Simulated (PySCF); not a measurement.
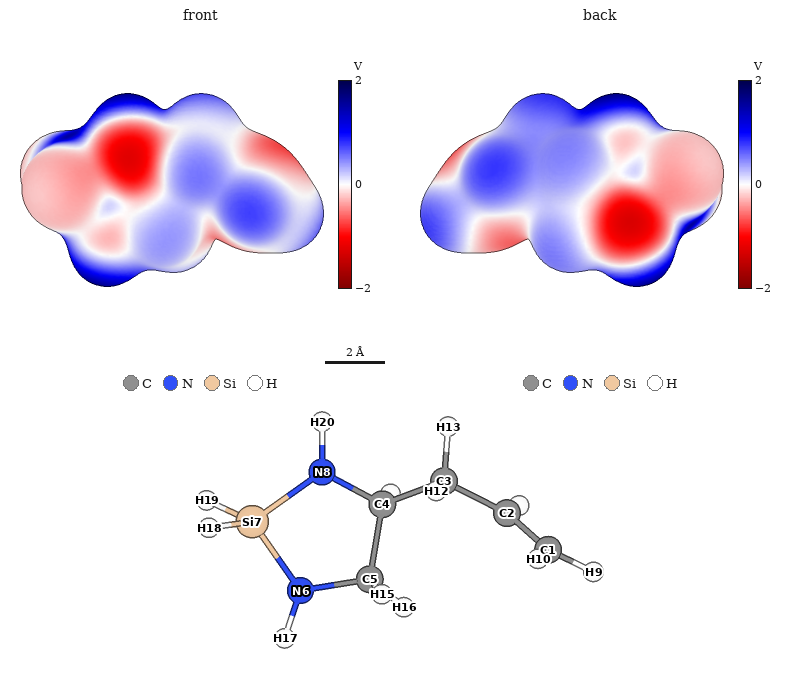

Figure 1: C5H12N2Si (SMILES C=CC[C@H]1CN[SiH2]N1). The electrostatic potential painted on the density surface at 0.002 e/bohr³, seen from the front and from behind; the colour scale runs from red (negative) to blue (positive). The bare structure is drawn below in the same view.

Geometry: PBE0-D3(BJ)/def2-SVP.

Method: PBE0/def2-SVPD, SCF density, gas phase in PySCF.

The calculation's input:

```
{"job": {"kind": "uv", "xc": "PBE0", "basis": "def2-SVPD", "dynamic": true, "nstates": 6, "ntriplets": 0}, "charge": 0, "multiplicity": 1}
C     -2.534207    -0.547457    -0.801549
C     -1.513535    -1.099442    -0.143487
C     -0.549223    -0.363941     0.729864
C      0.902689    -0.498570     0.270917
C      1.130909     0.082775    -1.128736
N      2.556736     0.324896    -1.251141
Si     3.245826     0.718211     0.293229
N      1.814097     0.223398     1.146538
H     -3.202239    -1.144165    -1.428257
H     -2.742091     0.525330    -0.731737
H     -1.342459    -2.179658    -0.245034
H     -0.804379     0.707000     0.783224
H     -0.617435    -0.760225     1.760006
H      1.152029    -1.581877     0.229379
H      0.521849     1.006025    -1.232236
H      0.770173    -0.626829    -1.892241
H      2.865137     0.706579    -2.135552
H      3.592114     2.159117     0.532825
H      4.499071    -0.054463     0.586481
H      1.795302    -0.059982     2.118313
```

Launched as:

```sh
OMP_NUM_THREADS=1 python probes_run.py task.json out
```

Q: Describe the electrostatic potential map.

A: The most negative region (about −1.2 V, or −28 kcal/mol for a unit charge) lies over N6 and N8, the most positive (about +1.6 V, or +37 kcal/mol for a unit charge) over H17 and H20.

Q: What dipole moment does the calculation give?

A: Its dipole moment is 0.58 D.

Run time: the TDDFT PBE0/def2-SVPD run behind this (20 atoms in its input) took 65 s of wall time on one thread of Arm Neoverse V2, with a peak memory of 1.1 GiB. The host was shared, so the time is rough.
